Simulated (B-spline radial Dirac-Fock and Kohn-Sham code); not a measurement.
Sg, Bh, Hs, Mt, Ds and Rg. Computed with a B-spline radial atomic code: Dirac–Fock ΔSCF (average of configuration, Fermi nucleus, Breit and QED terms, no correlation).

What should this plot look like? A Moseley plot: X-ray line energies of free neutral atoms against atomic number.

Mα1 runs from 4.532 keV (Sg) to 5.074 keV (Rg), and its square root rises by 0.0248 √keV a unit of Z on average. The non-relativistic hydrogen-like slope for Mα1 is 0.0257 √keV.

The computed plot:

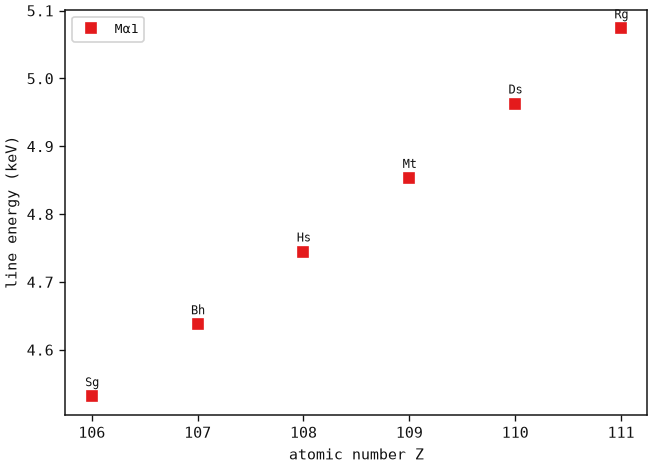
